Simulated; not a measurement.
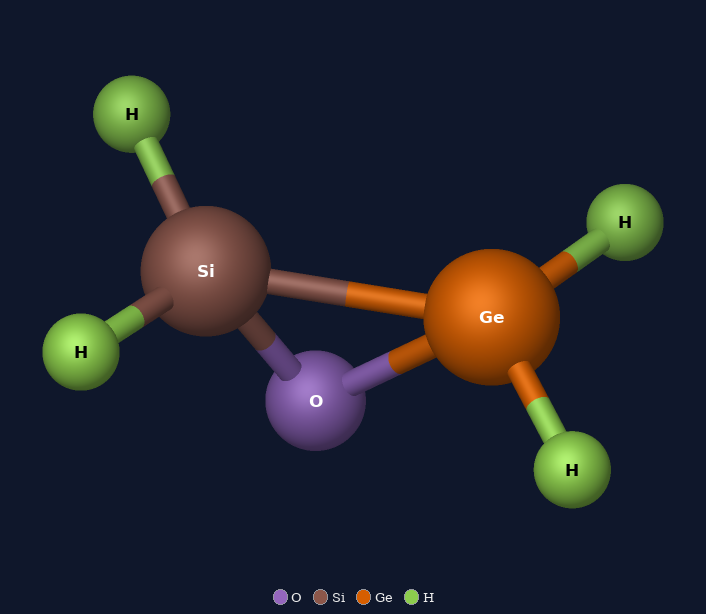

The geometry was computed by an optimisation with PBE0-D4/def2-TZVP. No frequency run is at hand to confirm it as a minimum. Method: RKS PBE0-D4/def2-TZVP.

What is the dipole moment?

Answer. 1.65 D.

Give the dispersion correction at this level.

Answer. −10.9 kJ/mol.

Run time: the PBE0-D4/def2-TZVP relaxation behind this (7 atoms in its input) took 30 s of wall time on 2 threads of Arm Neoverse V1. The host was shared, and the program was a development build.
